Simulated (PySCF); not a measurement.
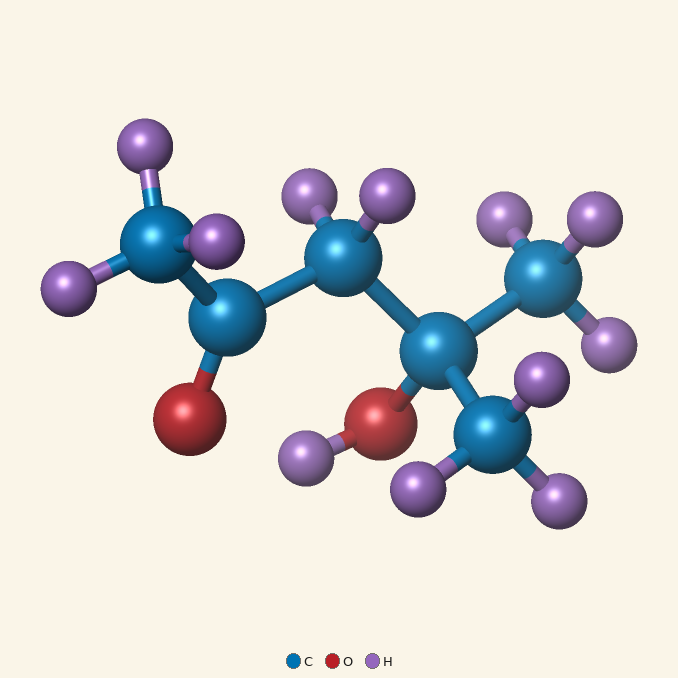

Computed geometry: PBE0-D3(BJ)/def2-SVP optimisation. No frequency run is at hand to confirm it as a minimum.

Give the structural formula.

SMILES: CC(=O)CC(C)(C)O

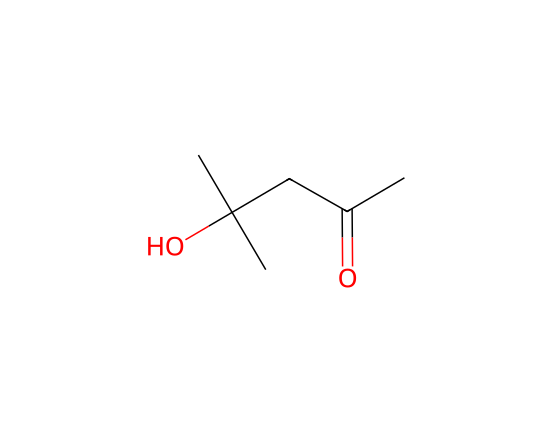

Cost: the PBE0-D3(BJ)/def2-SVP geometry optimisation behind this (20 atoms in its input) took 2.3 min of wall time on one thread (processor not recorded).
